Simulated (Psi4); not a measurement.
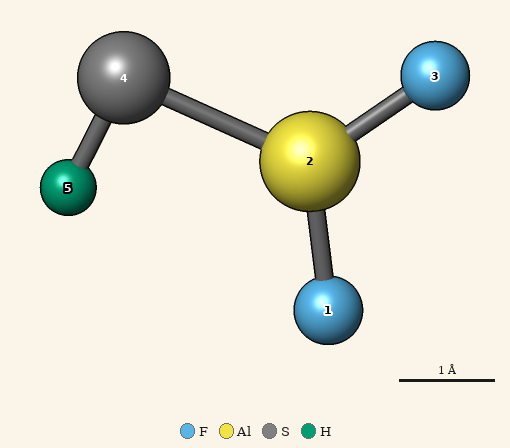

**Figure 1.** The input geometry (ball-and-stick view, seen at a tilt; atoms are numbered from 1 in the order of the input). Sticks mark near contacts.

# Geometry relaxation of AlHSF2 (part 1 of 3)

System: AlHSF2.
Method: M06-2X/6-31+G*, RKS (Psi4 1.11).

The geometry comes from this level: PBE0-D4/def2-TZVP.

## Log
```
-----------------------------------------

    			 OPTKING 3.0: for geometry optimizations

    			        with contributions from

    			-----------------------------------------

		 -- Optimization Parameters --
	GEOM_MAXITER                   =              50
	ALG_GEOM_MAXITER               =              50
	PRINT                          =               1
	OPT_TYPE                       =             MIN
	STEP_TYPE                      =             RFO
	PROGRAM                        =            PSI4
	STEEPEST_DESCENT_TYPE          =         OVERLAP
	CONJUGATE_GRADIENT_TYPE        =        FLETCHER
	OPT_COORDINATES                =        INTERNAL
	RFO_FOLLOW_ROOT                =           False
	RFO_ROOT                       =               0
	ACCEPT_SYMMETRY_BREAKING       =           False
	DYNAMIC_LVL                    =               0
	DYNAMIC_LVL_MAX                =               0
	IRC_STEP_SIZE                  =             0.2
	IRC_DIRECTION                  =         FORWARD
	IRC_POINTS                     =              20
	IRC_MODE                       =          NORMAL
	IRC_CONVERGENCE                =            -0.7
	INTRAFRAG_STEP_LIMIT           =             0.5
	INTRAFRAG_STEP_LIMIT_MIN       =           0.001
	INTRAFRAG_STEP_LIMIT_MAX       =             1.0
	INTERFRAG_STEP_LIMIT           =             0.5
	INTERFRAG_STEP_LIMIT_MIN       =           0.001
	INTERFRAG_STEP_LIMIT_MAX       =             1.0
	ENSURE_BT_CONVERGENCE          =           False
	SIMPLE_STEP_SCALING            =           False
	CONSECUTIVE_BACKSTEPS          =               0
	RFO_NORMALIZATION_MAX          =             100
	RSRFO_ALPHA_MAX                =     100000000.0
	PRINT_TRAJECTORY_XYZ_FILE      =           False
	WRITE_TRAJECTORY               =           False
	FROZEN_DISTANCE                =
	FROZEN_BEND                    =
gradient() will perform analytic gradient computation.

   => Loading Basis Set <=

    Name: 6-31+G*
    Role: ORBITAL
    Keyword: BASIS

         ---------------------------------------------------------
                                   SCF
                              RKS Reference
                        1 Threads,   1525 MiB Core
         ---------------------------------------------------------

  ==> Geometry <==

    Molecular point group: c1
    Full point group: C1

    Geometry (in Angstrom), charge = 0, multiplicity = 1:

       Center              X                  Y                   Z               Mass
    ------------   -----------------  -----------------  -----------------  -----------------
         F            0.804060569319     0.676247825577     1.547012979869    18.998403162730
         AL           0.252160569319    -0.176352174423     0.262512979869    26.981538530000
         F            0.732460569319    -1.727252174423     0.066112979869    18.998403162730
         S           -1.091539430681     0.714047825577    -1.164487020131    31.972071174400
         H           -1.087839430681     1.881347825577    -0.494887020131     1.007825032230

  Running in c1 symmetry.

  Rotational constants: A =      0.21747  B =      0.10339  C =      0.07008 [cm^-1]
  Rotational constants: A =   6519.54740  B =   3099.58163  C =   2100.80044 [MHz]
  Nuclear repulsion =  199.896858416041425

  Charge       = 0
  Multiplicity = 1
  Electrons    = 48
  Nalpha       = 24
  Nbeta        = 24

  ==> Algorithm <==

  SCF Algorithm Type is DF.
  DIIS enabled.
  MOM disabled.
  Fractional occupation disabled.
  Guess Type is SAD.
  Energy threshold   = 1.00e-08
  Density threshold  = 1.00e-08
  Integral threshold = 1.00e-12

  ==> Primary Basis <==

  Basis Set: 6-31+G*
    Blend: 6-31+G*
    Number of shells: 38
    Number of basis functions: 86
    Number of Cartesian functions: 86
    Spherical Harmonics?: false
    Max angular momentum: 2

  ==> DFT Potential <==

   => LibXC <=

    Version 7.1.2

   => Composite Functional: M06-2X <=

    Deriv               =              1
    GGA                 =           TRUE
    Meta                =           TRUE

    Exchange Hybrid     =           TRUE
    MP2 Hybrid          =          FALSE

   => Exchange Functionals <=

    1.0000   XC_HYB_MGGA_X_M06_2X

   => Exact (HF) Exchange <=

    0.5400               HF

   => Correlation Functionals <=

    1.0000   XC_MGGA_C_M06_2X

   => LibXC Density Thresholds  <==

    XC_MGGA_C_M06_2X:  1.00E-12
    XC_HYB_MGGA_X_M06_2X:  1.00E-15

   => Molecular Quadrature <=

    Radial Scheme          =       TREUTLER
    Pruning Scheme         =           NONE
    Nuclear Scheme         =       TREUTLER

    Blocking Scheme        =         OCTREE
    BS radius alpha        =              1
    Pruning alpha          =              1
    Radial Points          =             75
    Spherical Points       =            302
    Total Points           =         109842
    Total Blocks           =            887
    Max Points             =            255
    Max Functions          =             84
    Weights Tolerance      =       1.00E-15

   => Loading Basis Set <=

    Name: (6-31+G* AUX)
    Role: JKFIT
    Keyword: DF_BASIS_SCF
 [ 0.00464289 -0.00168034  0.00572752]
 [-0.00248643  0.00662992  0.00020335]
 [-0.00095913 -0.00095411 -0.00190025]
 [ 0.00077251 -0.00083757  0.00060828]]
	   0.445977   0.000000   0.000000   0.000000   0.000000   0.000000   0.000000
	   0.000000   0.000000   0.000000
	   0.000000   0.449388   0.000000   0.000000   0.000000   0.000000   0.000000
	   0.000000   0.000000   0.000000
	   0.000000   0.000000   0.216667   0.000000   0.000000   0.000000   0.000000
	   0.000000   0.000000   0.000000
	   0.000000   0.000000   0.000000   0.259697   0.000000   0.000000   0.000000
	   0.000000   0.000000   0.000000
	   0.000000   0.000000   0.000000   0.000000   0.250000   0.000000   0.000000
	   0.000000   0.000000   0.000000
	   0.000000   0.000000   0.000000   0.000000   0.000000   0.250000   0.000000
	   0.000000   0.000000   0.000000
	   0.000000   0.000000   0.000000   0.000000   0.000000   0.000000   0.160000
	   0.000000   0.000000   0.000000
	   0.000000   0.000000   0.000000   0.000000   0.000000   0.000000   0.000000
	   0.250000   0.000000   0.000000
	   0.000000   0.000000   0.000000   0.000000   0.000000   0.000000   0.000000
	   0.000000   0.016477   0.000000
	   0.000000   0.000000   0.000000   0.000000   0.000000   0.000000   0.000000
	   0.000000   0.000000   0.016477

	         Geometry (au)                                       Gradient (au)
   1.5194542643   1.2779231833   2.9234308445		  -0.0026223803  -0.0045964125  -0.0064043024
   0.4765144157  -0.3332573113   0.4960776363		   0.0046428935  -0.0016803394   0.0057275182
   1.3841498737  -3.2640335593   0.1249354253		  -0.0024864260   0.0066299187   0.0002033461
  -2.0627105791   1.3493548308  -2.2005615447		  -0.0009591313  -0.0009541132  -0.0019002492
  -2.0557185925   3.5552321371  -0.9352009311		   0.0007725085  -0.0008375660   0.0006082842

	        --- Internal Coordinate Step in ANG or DEG, aJ/ANG or AJ/DEG ---
	-------------------------------------------------------------------------------
	           Coordinate      Previous         Force          Change          New
	           ----------      --------        ------          ------        ------
	               R(1,2)       1.63752        0.06446        0.00928       1.64679
	               R(2,3)       1.63541        0.06032        0.00862       1.64402
	               R(2,4)       2.15283        0.00127        0.00038       2.15320
	               R(4,5)       1.34572        0.00009        0.00002       1.34574
	             B(1,2,3)     119.27369       -0.00001       -0.02122     119.25246
	             B(1,2,4)     120.99535       -0.00007       -0.21522     120.78013
	             B(2,4,5)      91.56006        0.00027        1.28922      92.84928
	             B(3,2,4)     119.73096        0.00008        0.23644     119.96740
	           D(1,2,4,5)       0.11253       -0.00000       -0.05939       0.05313
	           D(3,2,4,5)    -179.89002       -0.00000       -0.05910    -179.94913
	-------------------------------------------------------------------------------

	                            ===> Fragment 1 <==

	 Z (Atomic Numbers)          Masses                          Geom
	       9.000000            18.998403          1.52999787  1.27805310  2.93795483
	      13.000000            26.981539          0.48028109 -0.34122944  0.49654241
	       9.000000            18.998403          1.39193100 -3.28771720  0.12371957
	      16.000000            31.972071         -2.05839631  1.35653065 -2.19217578
	       1.000000             1.007825         -2.08212427  3.57958217 -0.95735960

	 - Coordinate -           - BOHR/RAD -       - ANG/DEG -
	 R(1,2)           =         3.111989           1.646794
	 R(2,3)           =         3.106750           1.644021
	 R(2,4)           =         4.068965           2.153204
	 R(4,5)           =         2.543087           1.345744
	 B(1,2,3)         =         2.081348         119.252465
	 B(1,2,4)         =         2.108011         120.780130
	 B(2,4,5)         =         1.620526          92.849277
	 B(3,2,4)         =         2.093826         119.967405
	 D(1,2,4,5)       =         0.000927           0.053132
	 D(3,2,4,5)       =        -3.140705        -179.949126

	                                 ==> Convergence Check <==

	Measures of convergence in internal coordinates in au.

	Criteria marked as inactive (o), active & met (*), and active & unmet ( ).

	----------------------------------------------------------------------------------------------~
	   Step    Total Energy     Delta E     Max Force     RMS Force      Max Disp      RMS Disp   ~
	----------------------------------------------------------------------------------------------~
	  Convergence Criteria     1.00e-06 *    3.00e-04 *             o    1.20e-03 *             o~
	----------------------------------------------------------------------------------------------~
	     1    -840.96921751   -8.41e+02      7.82e-03      3.60e-03 o    2.25e-02      1.05e-02 o  ~
	----------------------------------------------------------------------------------------------

 [ 0.00124404 -0.00050354  0.00150382]
 [-0.00059277  0.00098732 -0.00029430]
 [-0.00051056 -0.00057452 -0.00105189]
 [ 0.00011514 -0.00019730  0.00004067]]

 	   0.399829  -0.035212   0.007407   0.005929   0.002971   0.005194  -0.019710
	  -0.008166   0.000195   0.000168
	  -0.035212   0.424381   0.007594   0.005924   0.002834   0.003882  -0.014680
	  -0.006716   0.000171   0.000144
	   0.007407   0.007594   0.217503   0.000508   0.000114  -0.000919   0.003539
	   0.000805  -0.000008  -0.000011
	   0.005929   0.005924   0.000508   0.259987   0.000044  -0.000729   0.002803
	   0.000684  -0.000009  -0.000010
	   0.002971   0.002834   0.000114   0.000044   0.166648  -0.083693   0.001378
	  -0.082955  -0.000006  -0.000006
	   0.005194   0.003882  -0.000919  -0.000729  -0.083693   0.166086   0.002203
	  -0.082393  -0.000023  -0.000019
	  -0.019710  -0.014680   0.003539   0.002803   0.001378   0.002203   0.151651
	  -0.003581   0.000088   0.000075
	  -0.008166  -0.006716   0.000805   0.000684  -0.082955  -0.082393  -0.003581
	   0.165348   0.000029   0.000026
	   0.000195   0.000171  -0.000008  -0.000009  -0.000006  -0.000023   0.000088
	   0.000029   0.016476  -0.000001
	   0.000168   0.000144  -0.000011  -0.000010  -0.000006  -0.000019   0.000075
	   0.000026  -0.000001   0.016476

	   0.399829  -0.035212   0.007407   0.005929   0.002971   0.005194  -0.019710
	  -0.008166   0.000195   0.000168
	  -0.035212   0.424381   0.007594   0.005924   0.002834   0.003882  -0.014680
	  -0.006716   0.000171   0.000144
	   0.007407   0.007594   0.217503   0.000508   0.000114  -0.000919   0.003539
	   0.000805  -0.000008  -0.000011
	   0.005929   0.005924   0.000508   0.259987   0.000044  -0.000729   0.002803
	   0.000684  -0.000009  -0.000010
	   0.002971   0.002834   0.000114   0.000044   0.166648  -0.083693   0.001378
	  -0.082955  -0.000006  -0.000006
	   0.005194   0.003882  -0.000919  -0.000729  -0.083693   0.166086   0.002203
	  -0.082393  -0.000023  -0.000019
	  -0.019710  -0.014680   0.003539   0.002803   0.001378   0.002203   0.151651
	  -0.003581   0.000088   0.000075
	  -0.008166  -0.006716   0.000805   0.000684  -0.082955  -0.082393  -0.003581
	   0.165348   0.000029   0.000026
	   0.000195   0.000171  -0.000008  -0.000009  -0.000006  -0.000023   0.000088
	   0.000029   0.016476  -0.000001
	   0.000168   0.000144  -0.000011  -0.000010  -0.000006  -0.000019   0.000075
	   0.000026  -0.000001   0.016476

	         Geometry (au)                                       Gradient (au)
   1.5242699724   1.2822244426   2.9327367738		  -0.0007079731  -0.0013403925  -0.0017829996
   0.4745531924  -0.3370581041   0.4913243531		   0.0012440406  -0.0005035363   0.0015038228
   1.3862030953  -3.2835458564   0.1185015144		  -0.0005927670   0.0009873242  -0.0002943031
  -2.0641242146   1.3607019880  -2.1973938401		  -0.0005105589  -0.0005745221  -0.0010518938
  -2.0878521654   3.5837535038  -0.9625776542		   0.0001151420  -0.0001972996   0.0000406698

	Current energy:      -840.9694252579
	Energy change for the previous step:
		Actual       :        -0.0002077469
		Projected    :        -0.0001727685

	        --- Internal Coordinate Step in ANG or DEG, aJ/ANG or AJ/DEG ---
	-------------------------------------------------------------------------------
	           Coordinate      Previous         Force          Change          New
	           ----------      --------        ------          ------        ------
	               R(1,2)       1.64679        0.01550        0.00291       1.64970
	               R(2,3)       1.64402        0.01152        0.00216       1.64618
	               R(2,4)       2.15320       -0.00280       -0.00106       2.15214
	               R(4,5)       1.34574       -0.00222       -0.00070       1.34504
	             B(1,2,3)     119.25246       -0.00001       -0.03897     119.21349
	             B(1,2,4)     120.78013       -0.00002       -0.06298     120.71715
	             B(2,4,5)      92.84928        0.00006        0.37403      93.22330
	             B(3,2,4)     119.96740        0.00003        0.10195     120.06936
	           D(1,2,4,5)       0.05313       -0.00000       -0.03883       0.01431
	           D(3,2,4,5)    -179.94913       -0.00000       -0.03331    -179.98243
	-------------------------------------------------------------------------------

	                            ===> Fragment 1 <==

	 Z (Atomic Numbers)          Masses                          Geom
	       9.000000            18.998403          1.52705775  1.28242797  2.93637272
	      13.000000            26.981539          0.47484060 -0.33904769  0.49048194
	       9.000000            18.998403          1.38803217 -3.28944623  0.11838410
	      16.000000            31.972071         -2.06200773  1.36289798 -2.19427600
	       1.000000             1.007825         -2.09487292  3.58924393 -0.96837162

	 - Coordinate -           - BOHR/RAD -       - ANG/DEG -
	 R(1,2)           =         3.117487           1.649703
	 R(2,3)           =         3.110824           1.646177
	 R(2,4)           =         4.066958           2.152141
	 R(4,5)           =         2.541759           1.345041
	 B(1,2,3)         =         2.080668         119.213494
	 B(1,2,4)         =         2.106912         120.717147
	 B(2,4,5)         =         1.627054          93.223304
	 B(3,2,4)         =         2.095606         120.069360
	 D(1,2,4,5)       =         0.000250           0.014306
	 D(3,2,4,5)       =        -3.141286        -179.982432

	                                 ==> Convergence Check <==

	Measures of convergence in internal coordinates in au.

	Criteria marked as inactive (o), active & met (*), and active & unmet ( ).

	----------------------------------------------------------------------------------------------
	   Step    Total Energy     Delta E     Max Force     RMS Force      Max Disp      RMS Disp
	----------------------------------------------------------------------------------------------
	  Convergence Criteria     1.00e-06 *    3.00e-04 *             o    1.20e-03 *             o
	----------------------------------------------------------------------------------------------
	     2    -840.96942526   -2.08e-04      1.88e-03      8.06e-04 o    6.53e-03      3.18e-03 o  ~
	----------------------------------------------------------------------------------------------

 [ 0.00007429 -0.00028143 -0.00004889]
 [-0.00011051 -0.00038693 -0.00038448]
 [-0.00015739 -0.00027889 -0.00038443]
 [-0.00007224 -0.00034193 -0.00030365]]
```

Timing: the Psi4 run behind this (5 atoms in its input) needed 22 s on one thread of Intel Xeon Platinum 8488C (Sapphire Rapids). The host was shared with other jobs.
